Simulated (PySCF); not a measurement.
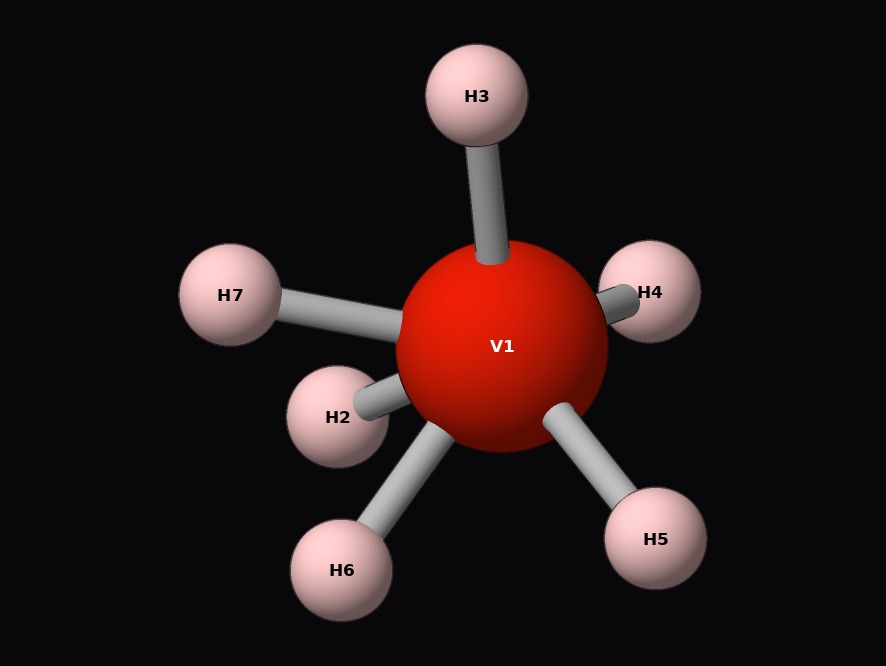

The questions are on atomic polar tensor charges. State: charge −1, singlet. The geometry was computed by an optimisation with PBE0/def2-TZVPD. Method: RKS-based PBE0, V def2-TZVPD, H def2-TZVPD; non-relativistic; density fitting (PySCF 2.14.0).

Give the atomic polar tensor charges atom by atom.

```csv
atom,value (e)
V1,0.64
H2,−0.14
H3,−0.41
H4,−0.41
H5,−0.41
H6,−0.14
H7,−0.14
```

The search tried a few shapes and spins; others may lie lower.

Run time: the PySCF run behind this (7 atoms in its input) took 27 s on 4 threads (processor not recorded).
